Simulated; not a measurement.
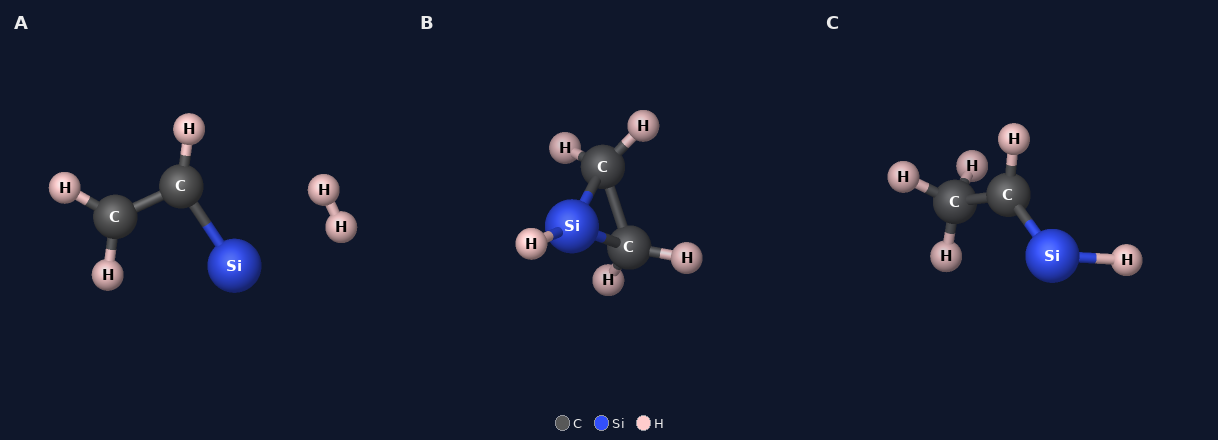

3 stationary structures of one formula. Charge +1, singlet. Geometries: PBE-D4/def2-SVP. Electronic energies: PBE-D4/def2-SVP, without zero-point energy. No frequency run is at hand to confirm each as a minimum. Each is one conformer, not always the lowest.

Question: Which structure is the most stable?

Answer: B is lowest (C2v); C lies 0.280 eV above it (C1), A lies 0.437 eV above it.

Timing: 3 timed runs behind this (inputs of 8 atoms) took 6.5 to 28 s of wall time each, on 2 threads of Arm Neoverse V1. The hosts were shared, so the times are rough. The program was a development build.
